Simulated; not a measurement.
# Single-point calculation, with input and output: C$_{3}$H$_{12}$AlN

- system: C$_{3}$H$_{12}$AlN, multiplicity 3
- method: wB97X/6-31G*, UKS

The run did not end well. The geometry is that of the parent species in another charge or spin state. The geometry comes from this level: PBE0-D4/def2-TZVP.

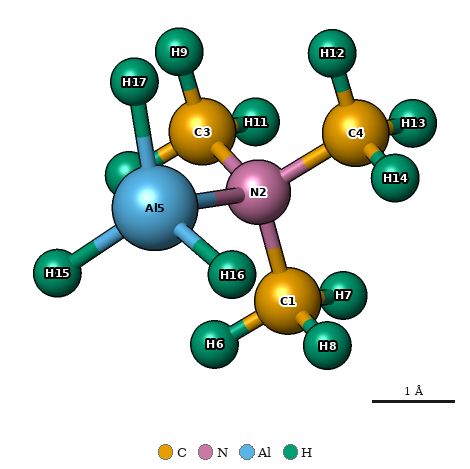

The structure (ball-and-stick view, seen at a tilt; atoms are numbered from 1 in the order of the input). Sticks mark near contacts.

### Input file
```yaml
basis:
  gaussian:
    orbitals: 6-31G_st_-spherical.json
crystal:
  periodic: [false, false, false]
  atoms:
    - symbol: C
      position_ang: [-0.410030, 0.333490, -1.422360]
    - symbol: N
      position_ang: [0.091540, -0.040900, -0.095470]
    - symbol: C
      position_ang: [1.374430, 0.621560, 0.164800]
    - symbol: C
      position_ang: [0.248370, -1.496930, -0.007280]
    - symbol: Al
      position_ang: [-1.266110, 0.565730, 1.320390]
    - symbol: H
      position_ang: [-0.544290, 1.414480, -1.463590]
    - symbol: H
      position_ang: [0.293440, 0.022320, -2.203250]
    - symbol: H
      position_ang: [-1.374660, -0.145770, -1.589950]
    - symbol: H
      position_ang: [1.721230, 0.353090, 1.162760]
    - symbol: H
      position_ang: [1.236220, 1.701960, 0.121050]
    - symbol: H
      position_ang: [2.123090, 0.318450, -0.576240]
    - symbol: H
      position_ang: [0.596680, -1.760740, 0.991400]
    - symbol: H
      position_ang: [0.969260, -1.853650, -0.751970]
    - symbol: H
      position_ang: [-0.717070, -1.973220, -0.178530]
    - symbol: H
      position_ang: [-1.270920, 2.146180, 1.036030]
    - symbol: H
      position_ang: [-2.552060, -0.268800, 0.842230]
    - symbol: H
      position_ang: [-0.519120, 0.062750, 2.649950]
magnetization:
  spin_polarized: true
  initial_magnetization: 2
hamiltonian:
  xc: {name: wB97X}
accuracy: high
output: {orbitals: {seedname: orbitals}}
```

Machine: 1 thread of Intel Xeon (Sapphire Rapids), 32 GiB of memory available, shared host.

Command:
```bash
dft run molecule.yaml --threads 1 --pin off --max-ram 3480MiB --events-out events.jsonl --progress --plain --runs-dir runs
```

### Log
```
Functional definition: wB97X
  name "wB97X"
  parameter omega = 0.3/bohr
  parameter cx = 0.157706
  parameter cx1 = 0.726479
  parameter cx2 = 1.04760
  parameter cx3 = -5.70635
  parameter cx4 = 13.2794
  parameter css1 = -4.33879
  parameter css2 = 18.2308
  parameter css3 = -31.7430
  parameter css4 = 17.2901
  parameter cos1 = 2.37031
  parameter cos2 = -11.3995
  parameter cos3 = 6.58405
  parameter cos4 = -3.78132
  exchange = spin_sum(e_x_unif_sr(omega)*poly(b97_u_x, 1 - cx, cx1, cx2, cx3, cx4)) + cx*exact_x_sr(omega)
      + exact_x_lr(omega)
  correlation = spin_sum(e_c_pw_same_spin*poly(b97_u_same, 1, css1, css2, css3, css4))
      + integral(e_c_pw_opposite_spin*poly(b97_u_opposite, 1, cos1, cos2, cos3, cos4))
2577 factors; integrals over basis functions are off by at most 3.6e-9 eV
494 factors; integrals over basis functions are off by at most 2.1e-9 eV
mean field evaluation 1: about -11381.1544 eV, gradient 2.3e1 eV
mean field evaluation 2: about -11382.8745 eV, gradient 1.8e1 eV
mean field evaluation 4: about -11384.5036 eV, gradient 1.7e0 eV
mean field evaluation 8: about -11384.8340 eV, gradient 2.6e-1 eV
mean field evaluation 16: about -11384.8389 eV, gradient 2.2e-2 eV
mean field evaluation 32: about -11384.8411 eV, gradient 9.7e-3 eV
mean field evaluation 64: about -11384.8410 eV, gradient 2.8e-8 eV
```

### Outcome

| quantity | value |
| --- | --- |
| outcome | stopped at the time limit |
| wall time | 6 min |
| peak memory | 1.4 GiB |

### Diagnosis

The run was cut off by its time limit, so the output is incomplete.
